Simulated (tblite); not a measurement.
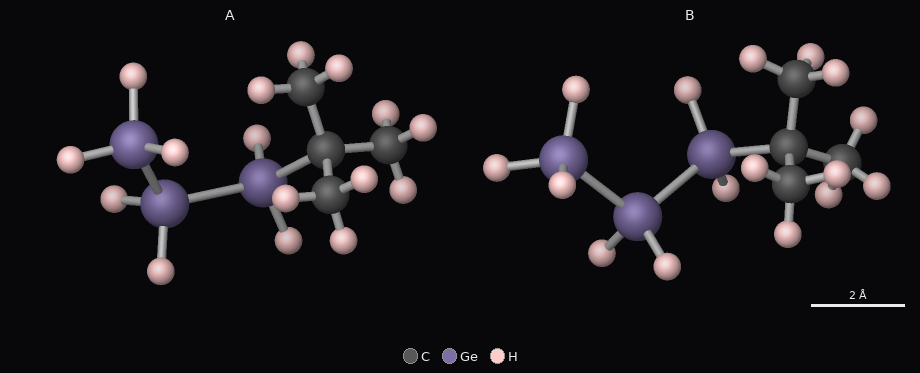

Two geometries of C4H16Ge3, drawn at one scale. One is the start of a relaxation, the other its converged end. Style: ball-and-stick. Shown at a tilt.

Method: GFN2-xTB geometry optimisation, gas phase (tblite). 

**Which of the two is the end point?**

Structure A is the relaxed one. An H atom moves most after the best rigid fit: 1.73 Å. Largest moves by element: H 1.73 Å, Ge 0.76 Å, C 0.72 Å. Near-neighbour distances that change, for instance: C–Ge 1.934 → 2.015 Å, Ge–H 1.565 → 1.504 Å, C–H 1.136 → 1.090 Å, C–C 1.496 → 1.524 Å. Among the angles between lasting bonds that change: Ge–Ge–H 108.3° → 114.1°, H–C–H 113.5° → 107.9°, C–C–H 105.3° → 110.6°. Among other motions, groups turn about Ge–Ge by about 65°, Ge–Ge by about 60°, C–Ge by about 45°. The energy falls by 0.752 eV in 208 geometry steps.

Time and hardware: a run of the GFN2-xTB geometry optimisation behind this (23 atoms in its input) took 1.8 s of wall time on one thread of Arm Neoverse V2, with a peak memory of 0.18 GiB. The host was shared, so the time is rough.
